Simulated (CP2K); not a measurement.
# Trifluorosilane: bond lengths and angles

Trifluorosilane (SiHF₃), its geometry optimised with PBE in CP2K. Hydrogen atoms carry no label.

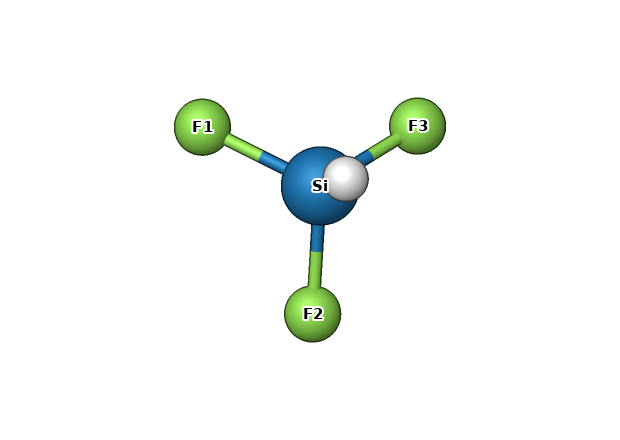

The atoms other than hydrogen don't lie in one plane. All three bonds without hydrogen measure 1.582 Å.

| bond | length (Å) |
| --- | --- |
| F1–Si | 1.583 |
| Si–F2 | 1.581 |
| Si–F3 | 1.583 |

| angle | degrees |
| --- | --- |
| F1–Si–F2 | 107.8 |
| F1–Si–F3 | 109.5 |
| F2–Si–F3 | 107.8 |

Measured cost: 86 s on 2 threads of Arm Neoverse V1, shared host (CP2K, relaxation, PBE, F3HSi, 5 atoms, basis TZV2P-MOLOPT).
